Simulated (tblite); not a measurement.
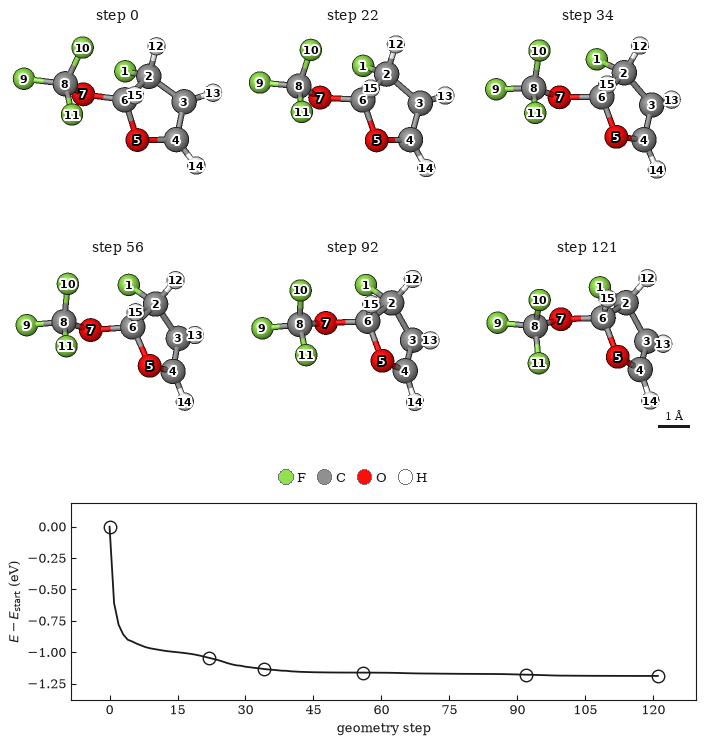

Frames of a relaxation of C₅H₄F₄O₂, marked on the history of the run. The picture is a ball-and-stick view, seen at a tilt.

Level of theory: GFN2-xTB geometry optimisation, gas phase (tblite). 

Question: What happens along the run?

Answer: Over 121 geometry steps the energy falls by 1.190 eV. The atom that moves furthest after the best rigid fit is H13 (1.15 Å). By element the largest moves are H 1.15 Å, O 1.00 Å, F 0.90 Å, C 0.57 Å. Near-neighbour distances that change, for instance: O7–C8 1.415 → 1.325 Å, C8–F9 1.401 → 1.324 Å, C2–C3 1.449 → 1.503 Å, C2–C6 1.508 → 1.557 Å. Bond angles that change, for instance: O5–C4–H14 124.6° → 114.6°, C6–O7–C8 108.9° → 116.8°, C3–C4–O5 107.7° → 114.4°. Groups turn about C6–O7 by about 45°. From step 0 to 22: O and H atoms move most (0.29 Å), energy −1.046 eV. From step 22 to 34: H13 moves most (0.46 Å), energy −0.088 eV. From step 34 to 56: H13 moves most (0.28 Å), energy −0.029 eV. From step 56 to 92: F11 moves most (0.41 Å), energy −0.016 eV. From step 92 to 121: F atoms move most (0.45 Å), energy −0.010 eV.

Timing: the GFN2-xTB geometry optimisation behind this (15 atoms in its input) needed 0.79 s of wall time on one thread of Arm Neoverse V1, with a peak memory of 0.24 GiB. The host was shared with other jobs, which can slow a run.
